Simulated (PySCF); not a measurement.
## Run report: C$_{5}$H$_{7}$Cl$_{3}$, spin–spin coupling calculation

- system: C$_{5}$H$_{7}$Cl$_{3}$
- method: BP86/6-311G** indirect spin-spin coupling, non-relativistic, gas phase (PySCF 2.14.0)

The geometry comes from this level: GFN2-xTB. It belongs to a series of runs on one base structure; here: BP86/6-311G**; grid level 4. Figures and captions count atoms from 1; the log counts them from 0 in places.

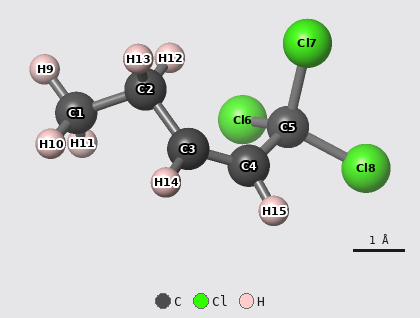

The structure as given in the input (ball-and-stick view, seen at a tilt; atoms are numbered from 1 in the order of the input). Bond lengths as drawn: C–C 1.33 to 1.53 Å, C–Cl 1.78 to 1.79 Å and C–H 1.08 to 1.09 Å.

### Input file
```
{"job": {"kind": "j", "xc": "BP86", "basis": "6-311G**", "grid": 4}, "charge": 0, "multiplicity": 1}
C     -2.086514     0.605385     0.062703
C     -0.826729     0.081600     0.754027
C     -0.149213    -0.933069    -0.100966
C      1.092870    -0.916879    -0.569602
C      2.105851     0.145308    -0.318704
Cl     1.553040     1.737401    -0.916018
Cl     2.469172     0.304864     1.426731
Cl     3.629551    -0.237357    -1.150733
H     -2.595953     1.318711     0.705060
H     -2.771398    -0.209140    -0.162492
H     -1.824780     1.104001    -0.867418
H     -0.164885     0.912379     0.987943
H     -1.111914    -0.402746     1.692255
H     -0.771449    -1.775107    -0.376086
H      1.447937    -1.727363    -1.188611
```

The first line tells a small driver script what to run in PySCF; the rest is the geometry in Å.

Run on 1 CPU thread, shared host.

Command:
```bash
OMP_NUM_THREADS=1 python <driver script> task.json out
```

### The program's output
```
coarse grid: 14648 points
cycle   1  E = -1575.3853058986  dE =  7.314e-01  |g| = 6.886e-01  |ddm| = 3.446e+00
cycle   2  E = -1575.0693490921  dE =  3.160e-01  |g| = 1.349e+00  |ddm| = 1.719e+00
cycle   3  E = -1575.4722331592  dE = -4.029e-01  |g| = 3.049e-01  |ddm| = 1.418e+00
cycle   4  E = -1575.4923014358  dE = -2.007e-02  |g| = 1.345e-01  |ddm| = 4.258e-01
cycle   5  E = -1575.4963289885  dE = -4.028e-03  |g| = 4.866e-02  |ddm| = 1.268e-01
cycle   6  E = -1575.4968799493  dE = -5.510e-04  |g| = 1.249e-02  |ddm| = 5.392e-02
cycle   7  E = -1575.4969223356  dE = -4.239e-05  |g| = 2.196e-03  |ddm| = 1.628e-02
cycle   8  E = -1575.4969233111  dE = -9.755e-07  |g| = 4.845e-04  |ddm| = 2.831e-03
final grid: 339072 points
cycle   9  E = -1575.5162777238  dE = -4.805e-05  |g| = 5.445e-03  |ddm| = 3.356e-02
cycle  10  E = -1575.5162721356  dE =  5.588e-06  |g| = 6.961e-03  |ddm| = 1.094e-02
cycle  11  E = -1575.5162838501  dE = -1.171e-05  |g| = 1.307e-03  |ddm| = 6.183e-03
cycle  12  E = -1575.5162842318  dE = -3.817e-07  |g| = 5.288e-04  |ddm| = 1.569e-03
cycle  13  E = -1575.5162842941  dE = -6.229e-08  |g| = 9.605e-05  |ddm| = 5.361e-04
cycle  14  E = -1575.5162843063  dE = -1.223e-08  |g| = 3.642e-05  |ddm| = 1.000e-04
cycle  15  E = -1575.5162843066  dE = -2.551e-10  |g| = 1.594e-05  |ddm| = 4.318e-05
```

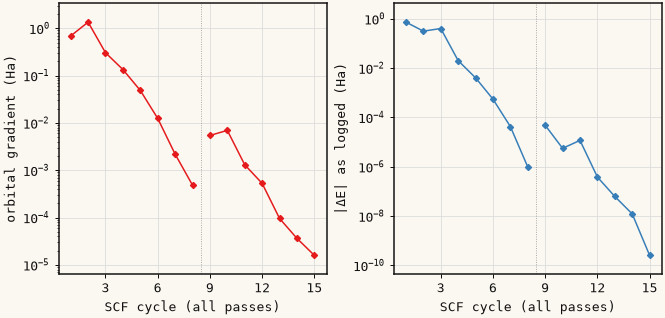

Convergence of the self-consistent field: orbital gradient and size of the energy change against the SCF cycle. The dotted line marks the change from a coarse to the final integration grid. The first 8 cycles use a coarse grid, the final grid takes over at cycle 9, and the field converges after 15 cycles in all.

```
converged SCF energy = -1575.5162843066

Indirect spin-spin couplings (Hz)
  i      j    bonds     total        FC       PSO       DSO        SD
  0 C    1 C    1     23.433    23.333    -0.097     0.197         -
  0 C    2 C    2     -0.925    -0.708    -0.254     0.037         -
  0 C    3 C    3      2.305     2.233     0.099    -0.027         -
  0 C    4 C    4     -0.845    -0.857     0.011     0.001         -
  0 C    8 H    1    110.313   108.462     1.189     0.662         -
  0 C    9 H    1    108.777   106.876     1.213     0.688         -
  0 C   10 H    1    111.706   109.876     1.115     0.715         -
  0 C   11 H    2     -2.081    -2.187     0.170    -0.064         -
  0 C   12 H    2     -5.179    -5.217     0.189    -0.151         -
  0 C   13 H    3      3.030     3.014    -0.024     0.040         -
  0 C   14 H    4     -1.245    -1.245     0.223    -0.223         -
  1 C    2 C    1     31.766    33.299    -1.788     0.255         -
  1 C    3 C    2     -0.824    -0.368    -0.466     0.010         -
  1 C    4 C    3      3.231     3.208    -0.054     0.078         -
  1 C    8 H    2     -1.997    -2.036     0.154    -0.116         -
  1 C    9 H    2     -3.089    -3.162     0.199    -0.127         -
  1 C   10 H    2     -3.166    -3.261     0.172    -0.076         -
  1 C   11 H    1    114.986   113.137     0.709     1.140         -
  1 C   12 H    1    110.255   108.254     1.011     0.990         -
  1 C   13 H    2      1.943     2.155    -0.080    -0.133         -
  1 C   14 H    3      6.985     7.147     0.212    -0.373         -
  2 C    3 C    1     70.618    79.290    -8.937     0.265         -
  2 C    4 C    2      1.746     1.544     0.133     0.069         -
  2 C    8 H    3     10.009    10.041     0.324    -0.356         -
  2 C    9 H    3      3.294     3.308    -0.153     0.139         -
  2 C   10 H    3      1.928     1.821    -0.050     0.157         -
  2 C   11 H    2     -2.544    -2.299    -0.304     0.059         -
  2 C   12 H    2     -5.126    -5.097    -0.053     0.025         -
  2 C   13 H    1    133.060   132.025     0.027     1.008         -
  2 C   14 H    2      0.632     2.118    -1.220    -0.266         -
  3 C    4 C    1     48.439    50.008    -1.968     0.399         -
  3 C    8 H    4      0.745     0.741     0.267    -0.263         -
  3 C   11 H    3      3.979     4.233    -0.466     0.212         -
  3 C   12 H    3      3.647     3.694     0.180    -0.227         -
  3 C   13 H    2      3.563     5.052    -1.275    -0.215         -
  3 C   14 H    1    146.519   144.980     0.338     1.202         -
  4 C    9 H    5      0.218     0.177     0.156    -0.115         -
  4 C   10 H    5      0.328     0.271    -0.040     0.098         -
  4 C   12 H    4     -1.145    -1.228     0.121    -0.039         -
  4 C   13 H    3     16.463    16.351     0.354    -0.242         -
  4 C   14 H    2     10.764    10.638    -0.122     0.248         -
  8 H    9 H    2    -10.749   -10.619     2.463    -2.593         -
  8 H   10 H    2    -10.589   -10.510     2.407    -2.486         -
  8 H   11 H    3      2.907     2.711     0.199    -0.003         -
  8 H   12 H    3      4.300     4.283     0.341    -0.324         -
  8 H   13 H    4     -0.232    -0.083     1.285    -1.433         -
  9 H   10 H    2    -10.229   -10.167     2.364    -2.426         -
  9 H   11 H    3     11.191    11.396     2.280    -2.485         -
  9 H   12 H    3      2.973     2.951     0.393    -0.371         -
 10 H   11 H    3      3.622     3.372     0.170     0.079         -
 10 H   12 H    3     11.846    12.153     2.350    -2.657         -
 10 H   14 H    5      0.216     0.211     0.509    -0.504         -
 11 H   12 H    2    -10.420   -10.744     1.834    -1.510         -
 11 H   13 H    3      9.880    10.128     2.205    -2.454         -
 11 H   14 H    4     -0.649    -0.477     1.276    -1.448         -
 12 H   13 H    3      3.544     3.451     0.399    -0.306         -
 12 H   14 H    4     -2.224    -2.113     1.226    -1.338         -
 13 H   14 H    3      9.514     9.485    -0.166     0.196         -
```

### Key numbers

| quantity | value |
| --- | --- |
| outcome | converged |
| total energy | −1575.516284 hartree |
| HOMO | −6.80 eV |
| LUMO | −2.25 eV |
| dipole moment | 2.69 D |
| wall time | 49 s |
| peak memory | 0.77 GiB |

### Remarks

Settings chosen away from the usual ones: BP86/6-311G**; grid level 4.

Hardware used: one thread of Arm Neoverse V2. The machine was shared with other jobs.
